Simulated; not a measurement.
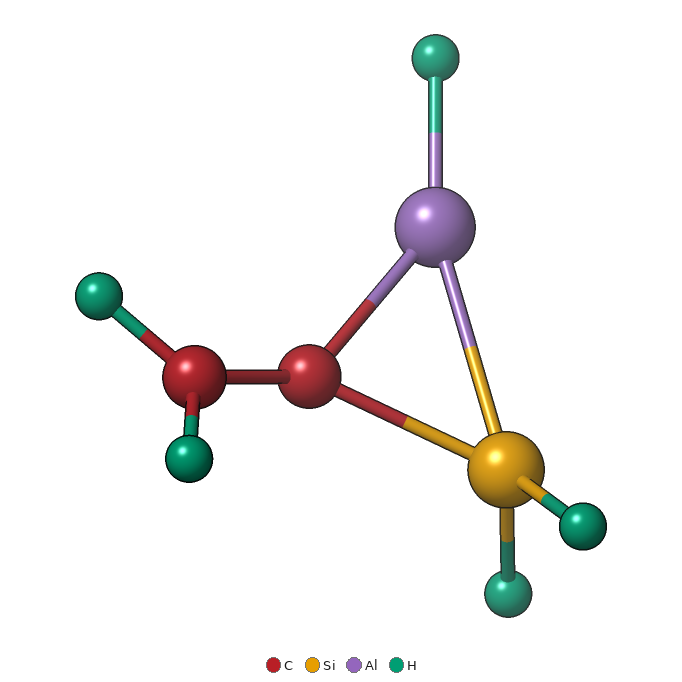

The computed structure is the end point of a PBE0-D4/def2-TZVP optimisation. No frequency run is at hand to confirm it as a minimum. Properties computed with RKS PBE0-D4/def2-TZVPP.

### What is the HOMO–LUMO gap?

4.16 eV.

### Give the dispersion correction at this level.

−16.3 kJ/mol.

### Give the HOMO energy (Kohn–Sham orbital) at this level.

−6.31 eV.

The PBE0-D4/def2-TZVPP run behind this (9 atoms in its input) took 3.9 s of wall time on 2 threads of Arm Neoverse V2. The host was shared, so the time is rough. The program was a development build.
